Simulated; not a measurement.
# Generalised stacking fault on (110) of a KCl-RbCl solid solution (80 atoms) in motion

Aim: follow generalised stacking fault on (110) of a KCl-RbCl solid solution (80 atoms) for a short time with forces from DFT, then look at structure and electrons in the last frame.

Method: Kohn-Sham DFT, PBE, PAW (set soft_2), plane waves.

## Step 1: The structure

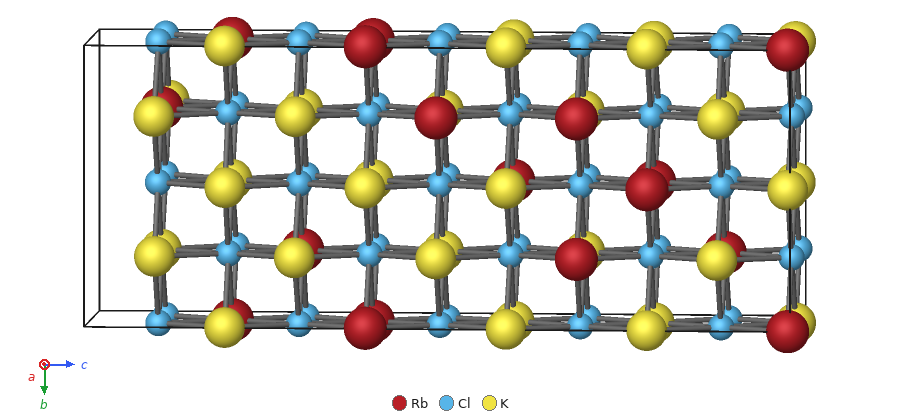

Start, viewed from the side, with the c axis across the page; rubidium red, chlorine blue, potassium yellow. Some periodic images of atoms are drawn too.

The cell holds 80 atoms: 13 Rb, 40 Cl and 27 K. Its edges and angles: a = 7.339 Å, b = 10.379 Å, c = 26.050 Å, α = 90.0°, β = 89.3°, γ = 90.0°. It derives from KCl and RbCl. CsCl-type KCl lattice (a = 3.6697 Å, the value set for the mixture), cell with z along [110], 2 x 2 x 5 periods; the third cell vector is tilted by 0.083 of [001] and lengthened by 0.1 Å, so the cell holds one fault; displaced by a Gaussian of 0.01 Å; 13 of 40 K sites given to Rb at random (lattice constant by Vegard's rule between KCl and RbCl).

Limits known from the start: The host structure and its lattice constant were typed by rule, without a check against the phase diagram.

## Step 2: Dynamics started at 300 K

A Nosé–Hoover thermostat steers the temperature while disturbing the dynamics little. The time step is 2.0 fs.

input.yaml reads:

```yaml
crystal:
  lattice:
    - [7.3394, 0.0, 0.0]
    - [0.0, 10.37948, 0.0]
    - [0.30583, 0.0, 26.0487]
  atoms:
    - { symbol: Rb, position: [0.95766, 0.00092, 0.99566] }
    - { symbol: Cl, position: [0.24524, 0.00062, 0.09925] }
    - { symbol: K, position: [0.4591, 0.99894, 0.99608] }
    - { symbol: Cl, position: [0.74728, 0.9991, 0.09992] }
    [... 70 atom lines left out ...]
    - { symbol: K, position: [0.4637, 0.24925, 0.89615] }
    - { symbol: Cl, position: [0.70766, 0.2492, 0.99604] }
    - { symbol: K, position: [0.96359, 0.74971, 0.89558] }
    - { symbol: Cl, position: [0.20751, 0.74949, 0.99572] }
    - { symbol: Rb, position: [0.46426, 0.75033, 0.89632] }
    - { symbol: Cl, position: [0.7108, 0.75161, 0.99571] }
kpoints:
  mp_grid: { grid: [1, 1, 1] }
hamiltonian:
  xc: pbe
scf:
  occupations: { method: gaussian, width: 0.05 }
output:
  forces: true
md:
  timestep: 2.0
  n_steps: 48
  ensemble: nvt_nose_hoover
  temperature: 300
  initial_velocities: maxwell_boltzmann
  seed: 7947
```

Started as:

```console
dft run input.yaml --threads 8 --pin off --max-ram 15872MiB --backend cpu --events-out ev --progress --plain --runs-dir out
```

Wall time 4.3 min (8 threads of Arm Neoverse V2, shared host); peak memory 2.6 GiB.

The program notes that it switched symmetry off.

The trajectory, sampled:

| time (fs) | T (K) | potential (meV/atom) | conserved (meV/atom) |
| --- | --- | --- | --- |
| 0.0 | 300 | 0.0 | 0.00 |
| 6.0 | 293 | 0.9 | 0.00 |
| 12.0 | 276 | 3.0 | 0.00 |
| 20.0 | 242 | 7.5 | 0.00 |
| 26.0 | 210 | 11.7 | 0.01 |
| 32.0 | 176 | 16.1 | 0.01 |
| 38.0 | 145 | 20.3 | 0.01 |
| 44.0 | 118 | 23.8 | 0.02 |
| 52.0 | 96 | 27.0 | 0.02 |
| 58.0 | 90 | 28.0 | 0.02 |
| 64.0 | 93 | 28.0 | 0.02 |
| 70.0 | 103 | 26.9 | 0.01 |
| 76.0 | 120 | 25.2 | 0.01 |
| 84.0 | 147 | 22.5 | 0.01 |
| 90.0 | 166 | 20.5 | 0.01 |
| 96.0 | 183 | 18.9 | 0.01 |

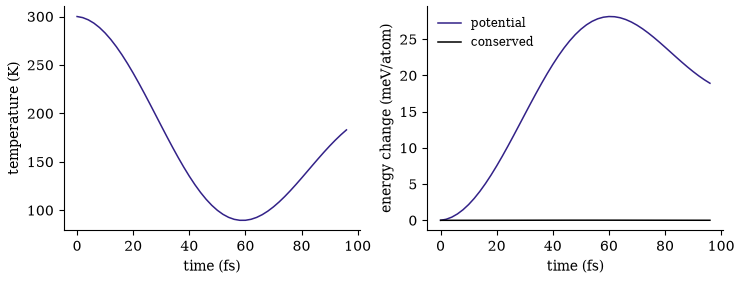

Temperature and energies against time.

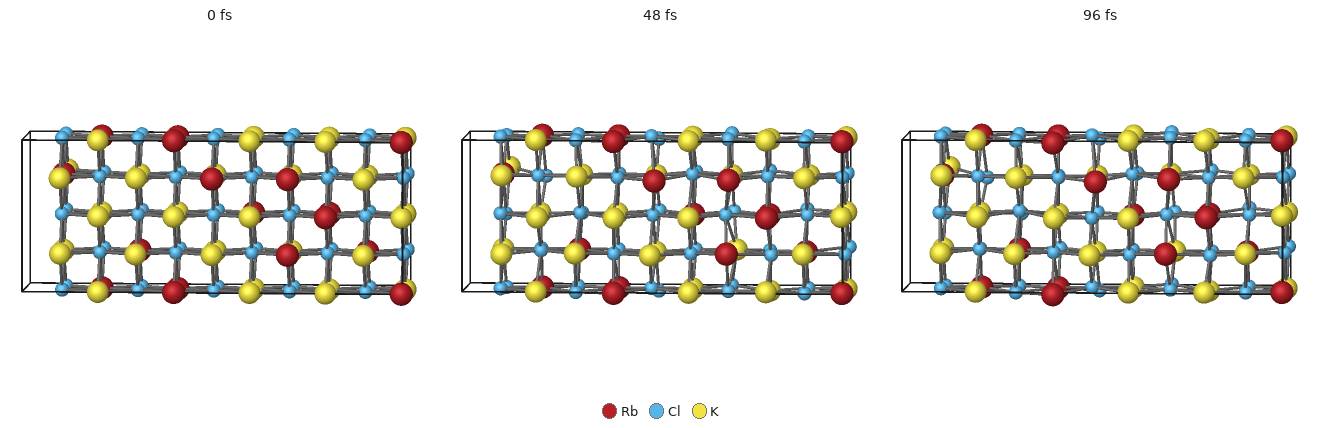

3 frames of the run.

Mean square displacement from the first frame to the last: Rb 0.028 Å², Cl 0.052 Å², K 0.031 Å².

Table of mean square displacement by time lag:

| time lag (fs) | Cl (Å²) | K (Å²) | Rb (Å²) |
| --- | --- | --- | --- |
| 2.0 | 5.4e-5 | 3.3e-5 | 1.9e-5 |
| 4.0 | 2.1e-4 | 1.3e-4 | 7.4e-5 |
| 6.0 | 4.8e-4 | 2.9e-4 | 1.7e-4 |
| 8.0 | 8.4e-4 | 5.1e-4 | 2.9e-4 |
| 10.0 | 0.00129 | 7.8e-4 | 4.6e-4 |
| 12.0 | 0.00184 | 0.00110 | 6.5e-4 |
| 14.0 | 0.00247 | 0.00147 | 8.8e-4 |
| 16.0 | 0.00319 | 0.00189 | 0.00114 |
| 18.0 | 0.00398 | 0.00235 | 0.00143 |
| 20.0 | 0.00483 | 0.00284 | 0.00174 |
| 22.0 | 0.00576 | 0.00337 | 0.00209 |
| 24.0 | 0.00674 | 0.00393 | 0.00246 |
| 26.0 | 0.00778 | 0.00452 | 0.00286 |
| 28.0 | 0.00886 | 0.00513 | 0.00328 |
| 30.0 | 0.00999 | 0.00577 | 0.00373 |
| 32.0 | 0.0112 | 0.00642 | 0.00420 |
| 34.0 | 0.0124 | 0.00708 | 0.00469 |
| 36.0 | 0.0136 | 0.00776 | 0.00520 |
| 38.0 | 0.0148 | 0.00845 | 0.00572 |
| 40.0 | 0.0161 | 0.00914 | 0.00627 |
| 42.0 | 0.0174 | 0.00984 | 0.00684 |
| 44.0 | 0.0187 | 0.0106 | 0.00742 |
| 46.0 | 0.0200 | 0.0113 | 0.00802 |
| 48.0 | 0.0213 | 0.0120 | 0.00864 |

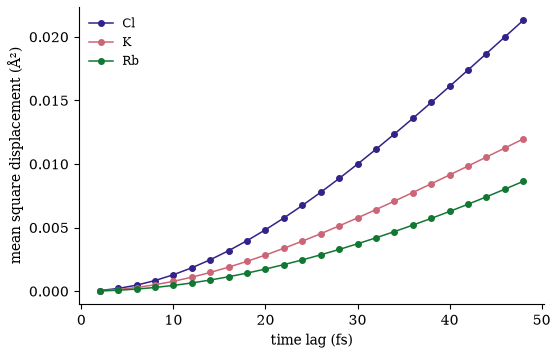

Mean square displacement, plotted against time lag.

Over the second half of 96 fs the temperature averages 122 K, rising from about 96 to 169 K (means over the first and last quarter of that half). The conserved energy stays within 0.02 meV/atom. From first frame to last Cl has the largest mean square displacement, 0.052 Å² at the end; the farthest move is 0.46 Å. The mean temperature of 122 K lies well off the 300 K of the input, so the thermostat hasn't yet brought the run to equilibrium. The run spans 0.10 ps, too short for its means to be equilibrium values.

## Step 3: Distances and neighbours late in the run

The g(r) is a mean over the second half; what follows it is taken at the last frame.

Density 3.00 g/cm³, 24.80 Å³ an atom.

Mean of 14 frames. Pair distribution functions g(r), in bins of 0.2 Å:

| r (Å) | total | Cl-Cl | Cl-K | Cl-Rb | K-K | K-Rb | Rb-Rb |
| --- | --- | --- | --- | --- | --- | --- | --- |
| 2.80 | 0.06 | 0.00 | 0.17 | 0.00 | 0.00 | 0.00 | 0.00 |
| 3.00 | 2.48 | 0.00 | 6.19 | 2.37 | 0.00 | 0.00 | 0.00 |
| 3.20 | 3.78 | 0.05 | 6.89 | 8.81 | 0.00 | 0.10 | 0.00 |
| 3.40 | 1.81 | 0.94 | 2.25 | 3.83 | 0.63 | 0.96 | 0.33 |
| 3.60 | 2.25 | 4.17 | 0.30 | 0.15 | 4.83 | 4.05 | 3.25 |
| 3.80 | 1.66 | 3.12 | 0.04 | 0.00 | 2.87 | 4.10 | 3.44 |
| 4.00 | 0.15 | 0.41 | 0.00 | 0.00 | 0.22 | 0.12 | 0.43 |
| 4.20 | 0.02 | 0.07 | 0.00 | 0.00 | 0.00 | 0.00 | 0.00 |
| 4.40 | 0.00 | 0.00 | 0.00 | 0.00 | 0.00 | 0.00 | 0.00 |
| 4.60 | 0.01 | 0.03 | 0.00 | 0.00 | 0.00 | 0.00 | 0.00 |
| 4.80 | 0.15 | 0.51 | 0.00 | 0.00 | 0.09 | 0.16 | 0.00 |
| 5.00 | 1.19 | 2.56 | 0.00 | 0.00 | 2.10 | 2.12 | 2.77 |
| 5.20 | 1.93 | 3.08 | 0.00 | 0.00 | 4.42 | 4.95 | 4.20 |
| 5.40 | 0.96 | 2.08 | 0.00 | 0.00 | 1.87 | 1.63 | 1.72 |
| 5.60 | 0.19 | 0.50 | 0.08 | 0.10 | 0.24 | 0.00 | 0.00 |
| 5.80 | 0.71 | 0.05 | 1.40 | 1.36 | 0.00 | 0.00 | 0.00 |
| 6.00 | 2.76 | 0.32 | 5.37 | 5.20 | 0.13 | 0.11 | 0.00 |
| 6.20 | 2.87 | 1.17 | 4.52 | 4.85 | 0.83 | 1.47 | 0.47 |
| 6.40 | 1.57 | 1.48 | 1.36 | 1.18 | 1.90 | 2.75 | 1.09 |
| 6.60 | 0.35 | 0.79 | 0.04 | 0.08 | 0.46 | 0.57 | 0.26 |
| 6.80 | 0.04 | 0.11 | 0.00 | 0.00 | 0.10 | 0.00 | 0.08 |
| 7.00 | 0.04 | 0.12 | 0.00 | 0.00 | 0.06 | 0.00 | 0.11 |
| 7.20 | 0.24 | 0.49 | 0.00 | 0.00 | 0.62 | 0.33 | 0.60 |
| 7.40 | 0.71 | 1.29 | 0.03 | 0.00 | 1.71 | 0.84 | 3.17 |
| 7.60 | 0.23 | 0.28 | 0.23 | 0.21 | 0.26 | 0.12 | 0.06 |
| 7.80 | 0.95 | 0.37 | 1.53 | 1.99 | 0.11 | 0.08 | 0.00 |

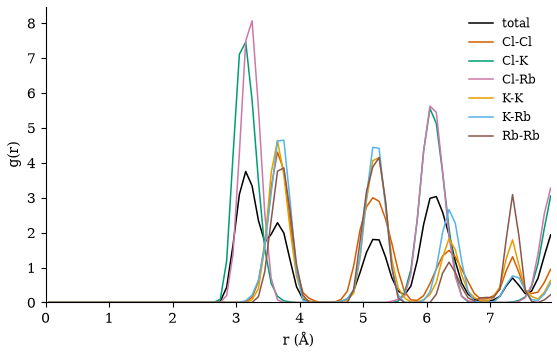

Pair distribution functions, lightly smoothed.

Bonds by pair of elements; cutoffs follow the first minimum of g(r), held within bounds set by covalent radii, and pairs that aren't listed don't count as bonded:

| pair A-B | cutoff (Å) | bonds | mean length (Å) | spread (Å) | shortest (Å) | B about A | A about B |
| --- | --- | --- | --- | --- | --- | --- | --- |
| Cl-K | 4.03 | 216 | 3.16 | 0.147 | 2.87 | 5.4 | 8 |
| Cl-Rb | 3.88 | 104 | 3.24 | 0.108 | 3.04 | 2.6 | 8 |

How many atoms have how many bonded neighbours:

| element | mean | 8 |
| --- | --- | --- |
| Cl | 8 | 40 |
| K | 8 | 27 |
| Rb | 8 | 13 |

Bond angles (no mean is given where the spread exceeds 20°):

| angle | count | mean (°) | spread (°) |
| --- | --- | --- | --- |
| Cl-K-Cl | 756 | - | - |
| K-Cl-Rb | 524 | - | - |
| K-Cl-K | 494 | - | - |
| Cl-Rb-Cl | 364 | - | - |
| Rb-Cl-Rb | 102 | - | - |

First main peaks of g(r), for some of the pairs, lie near 3.68 Å (Cl-Cl), 3.09 Å (Cl-K), 3.22 Å (Cl-Rb), 3.66 Å (K-K), 3.71 Å (K-Rb) and 3.72 Å (Rb-Rb). Counting bonds as in the table, all Cl atoms have 8, all K atoms have 8 and all Rb atoms have 8 bonded neighbours.

## Step 4: Single point at the last frame

The last frame is solved once more, with the analyses that the dynamics left out.

input.yaml reads:

```yaml
crystal:
  lattice:
    - [7.3394, 0.0, 0.0]
    - [0.0, 10.37948, 0.0]
    - [0.30583, 0.0, 26.0487]
  atoms:
    - { symbol: Rb, position: [0.9731, 0.98841, 0.99768] }
    - { symbol: Cl, position: [0.23735, 0.00107, 0.09726] }
    - { symbol: K, position: [0.47488, 0.98955, 0.99928] }
    - { symbol: Cl, position: [0.72825, 0.99127, 0.0964] }
    [... 70 atom lines left out ...]
    - { symbol: K, position: [0.46235, 0.2437, 0.9008] }
    - { symbol: Cl, position: [0.71735, 0.24341, 0.99431] }
    - { symbol: K, position: [0.96264, 0.73872, 0.90127] }
    - { symbol: Cl, position: [0.19538, 0.72947, 0.99881] }
    - { symbol: Rb, position: [0.44334, 0.75396, 0.89571] }
    - { symbol: Cl, position: [0.69303, 0.74299, 0.99832] }
kpoints:
  mp_grid: { grid: [2, 1, 1] }
hamiltonian:
  xc: pbe
scf:
  occupations: { method: gaussian, width: 0.05 }
output:
  forces: true
  stress: true
  populations: true
  dos:
    method: { smearing: { sigma: 0.1 } }
    de: 0.1
    projected: { site_lists: { Cl: [Cl], K: [K], Rb: [Rb] } }
  eigenvalues: true
  write_density: true
  write_potential: true
  volumetric_format: npy
```

The job ended after 40 s (8 threads; peak memory 6.8 GiB; 5.1 min of CPU time).

Numbers from this run:

```yaml
free_energy: -127319.9051 eV
free_energy_per_atom: -1591.4988 eV/atom
scf_cycles: 6
pressure: 5.277 GPa
r_m_s_force_component: 0.1973 eV/Å
longest_force: 0.8464 eV/Å
fermi_energy: 6.498 eV
spacing_of_highest_filled_and_lowest_empty_level: 5.425 eV
spilling_of_the_projection: 0.004424
```

Length of the force by element:

| element | coordination | atoms | mean length of the force (eV/Å) | spread | least | most |
| --- | --- | --- | --- | --- | --- | --- |
| Cl | all | 40 | 0.348 | 0.151 | 0.0905 | 0.846 |
| K | all | 27 | 0.242 | 0.118 | 0.042 | 0.520 |
| Rb | all | 13 | 0.321 | 0.141 | 0.0817 | 0.684 |

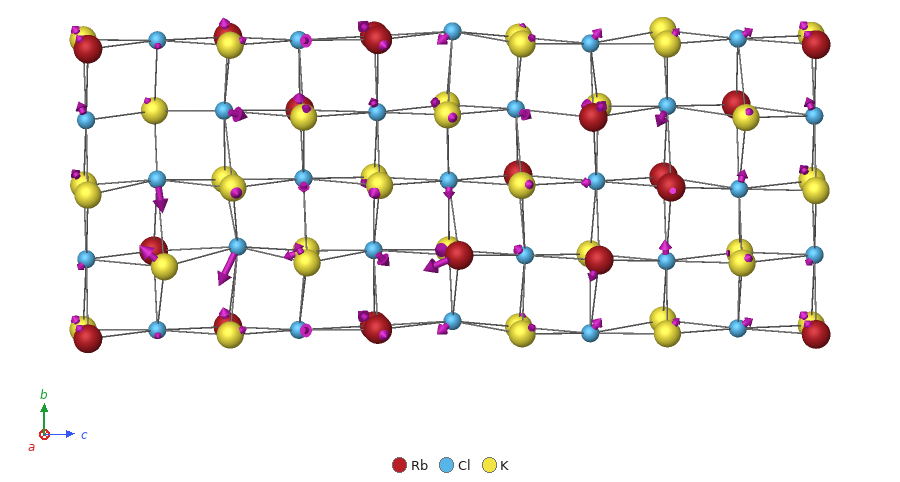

Forces as arrows; the longest in the cell is 0.846 eV/Å. Drawn is a slice 4 Å thick, seen along the normal of the bc plane.

Löwdin charges by element (they lack the spilled electrons, 0.035 e an atom on average):

| element | coordination | atoms | mean charge (e) | spread | least | most |
| --- | --- | --- | --- | --- | --- | --- |
| Cl | all | 40 | -0.699 | 0.001 | -0.701 | -0.696 |
| K | all | 27 | 0.755 | 0.0049 | 0.747 | 0.762 |
| Rb | all | 13 | 0.801 | 0.0058 | 0.790 | 0.811 |

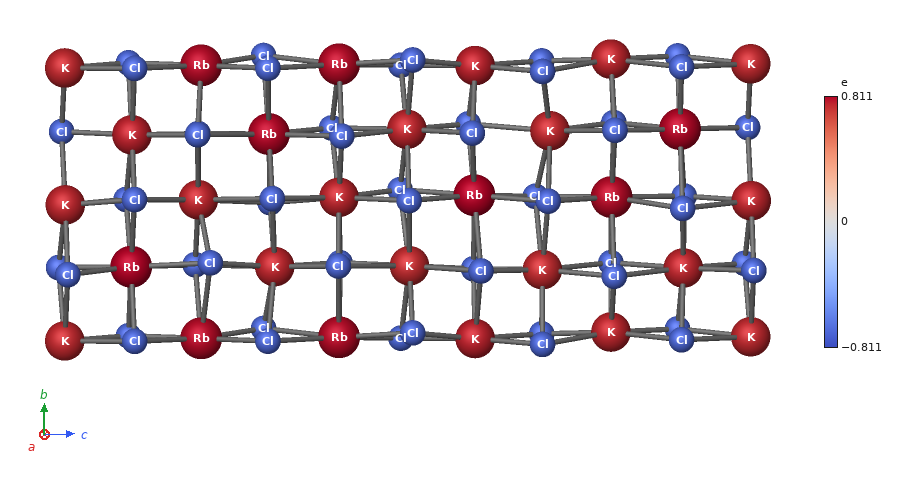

Atoms coloured by Löwdin charge. Drawn is a slice 4 Å thick, seen along the normal of the bc plane.

States in the cell by windows of 1 eV, zero at the Fermi level; the larger projections on atomic orbitals stand beside the total:

| from (eV) | to (eV) | total | Cl p | Rb p | K p |
| --- | --- | --- | --- | --- | --- |
| -14 | -13 | 91.4 | 0.6 | 0.2 | 85.3 |
| -13 | -12 | 0.3 | 0.0 | 0.3 | 0.0 |
| -12 | -11 | 76.2 | 1.3 | 73.3 | 0.3 |
| -11 | -10 | 1.5 | 0.0 | 1.5 | 0.0 |
| -10 | -6 | 0.0 | 0.0 | 0.0 | 0.0 |
| -6 | -5 | 1.0 | 0.9 | 0.0 | 0.0 |
| -5 | -4 | 87.0 | 81.0 | 0.7 | 0.7 |
| -4 | -3 | 123.0 | 118.6 | 0.8 | 0.6 |
| -3 | -2 | 29.0 | 28.5 | 0.1 | 0.1 |
| -2 | 2 | 0.0 | 0.0 | 0.0 | 0.0 |
| 2 | 3 | 1.0 | 0.0 | 0.0 | 0.0 |
| 3 | 4 | 18.1 | 0.3 | 0.0 | 0.0 |
| 4 | 5 | 67.6 | 1.6 | 0.1 | 0.1 |

Between -26 and -14 eV lie 151 more states.

The stored curve holds about 560 of the 640 electrons; the rest, give or take the few that broadening carries across the Fermi level, lie in deeper levels below its range.

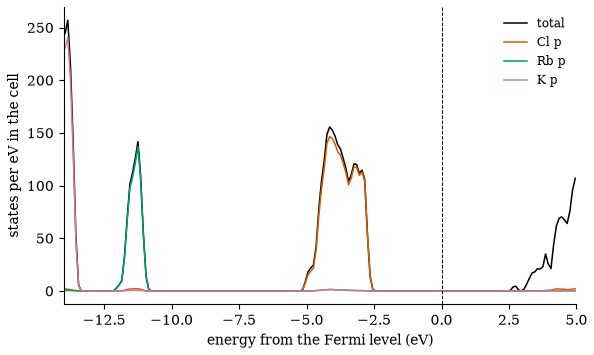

Total and projected density of states, with the broadening of the input.

The levels nearest the highest filled one (over half full), pooled over k-points and spins:

| level less the highest filled one (eV) | occupation |
| --- | --- |
| -0.0969 | 2 |
| -0.0948 | 2 |
| -0.048 | 2 |
| -0.0221 | 2 |
| -0.0122 | 2 |
| 0 | 2 |
| 5.42 | 0 |
| 5.89 | 0 |
| 6.00 | 0 |
| 6.05 | 0 |
| 6.11 | 0 |
| 6.15 | 0 |

Mean Löwdin charges: Cl -0.70, K +0.76, Rb +0.80 e (they miss 0.44 % of the electrons, so they add up to more than the cell's charge).

1 further run on a deliberately doubtful input is not shown.

## Step 5: Results

```yaml
mean_temperature_second_half: 121.9 K
temperature_swing_second_half: 30.93 K
slope_of_the_conserved_energy_against_time_by_least_squares: 0.1029 meV/atom/ps
free_energy_per_atom: -1591.4988 eV/atom
density: 3 g/cm³
pressure: 5.277 GPa
r_m_s_force_component: 0.1973 eV/Å
spacing_of_highest_filled_and_lowest_empty_level: 5.425 eV
wall_time_of_the_2_dft_runs: 5 min
```

**Reading.** Over the second half of 96 fs the temperature averages 122 K, rising from about 96 to 169 K (means over the first and last quarter of that half). The conserved energy stays within 0.02 meV/atom. The mean temperature of 122 K lies well off the 300 K of the input, so the thermostat hasn't yet brought the run to equilibrium. The run spans 0.10 ps, too short for its means to be equilibrium values. Counting bonds as in the table, all Cl atoms have 8, all K atoms have 8 and all Rb atoms have 8 bonded neighbours. Between filled and empty levels lie 5.42 eV on the run's k-points; the mesh holds the band edges only if they fold onto it, so the gap at this level can be narrower or closed, while semilocal functionals tend to narrow gaps against experiment.

What to keep in mind: The dynamics ran on a 1×1×1 mesh and the single point on 2×1×1, so their forces and energies differ by that too. The pressure of 5.3 GPa is that of one thermal frame at a volume set beforehand, without the kinetic term.

[Logs are printed without paths, hosts, clocks, repeated set-up lines and the standing remarks that a program may print on its own settings, such as how far it seeks lower states.]

[Hosts, paths, dates, database ids (printed as entryN), source tags and the programs' standing remarks are cut or masked in the printed files.]
